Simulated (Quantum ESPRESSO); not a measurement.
# Electron bands of puckered GeS, 1 layer

Puckered GeS, 1 layer; a = 4.515 Å and b = 3.640 Å in the plane. These bands were taken from a PBE calculation by Quantum ESPRESSO. Dots are the computed points. Zero is the top of the valence band.

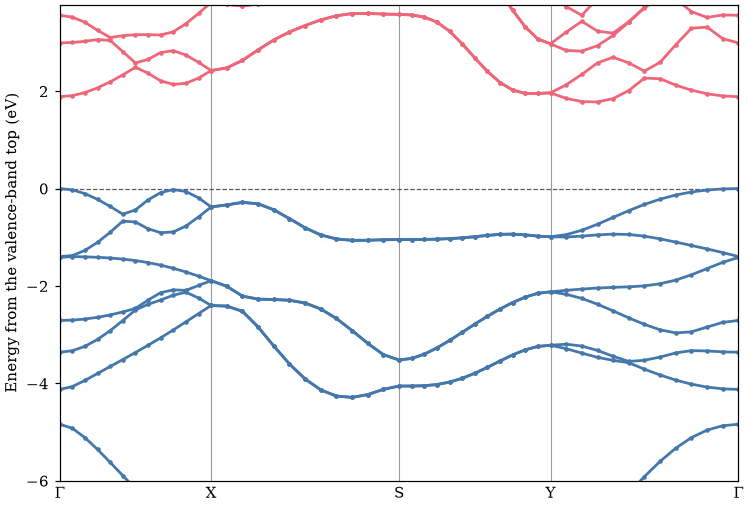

On the lines shown, the highest filled state is at Γ, the lowest empty one between Y and Γ (about 25 % of the way from Y). The gap between them is 1.78 eV and indirect; the smallest vertical gap is 1.89 eV, at Γ. The top valence bands (6 of them) reach down to −4.3 eV. PBE as a rule gives too small a gap, so the measured one is probably larger. Spin–orbit coupling isn't included.

Wall times in the study that this comes from, which may hold more runs than are used here (Quantum ESPRESSO's pw.x, PBE, GeS, 4 atoms, cutoff 40 Ry), all on 4 MPI ranks of Arm Neoverse V1, shared host:

| run | k-mesh | wall time |
| --- | --- | --- |
| SCF | 8×8×1 | 36 s |
| bands at fixed density | – | 40 s |

Each time is that of one step. Some steps read the files of earlier runs, which need not all be listed here.

[This study's Quantum ESPRESSO runs used version 7.5.]
